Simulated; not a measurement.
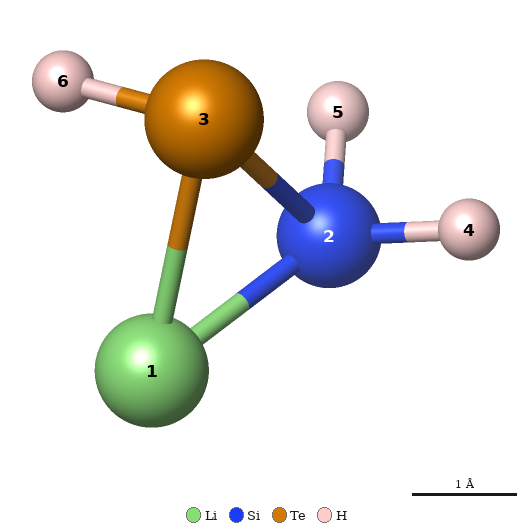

Computed geometry: PBE0-D4/def2-TZVP optimisation. No frequency run is at hand to confirm it as a minimum.

What is the geometry at Te3?

Answer. Te3 has 3 neighbours (Li1 at 2.69, Si2 at 2.67, H6 at 1.66 Å); the arrangement is trigonal pyramidal.

Run time: the PBE0-D4/def2-TZVP relaxation behind this (6 atoms in its input) took 38 s of wall time on 2 threads of Arm Neoverse V1. The host was shared with other jobs. The program was a development build.
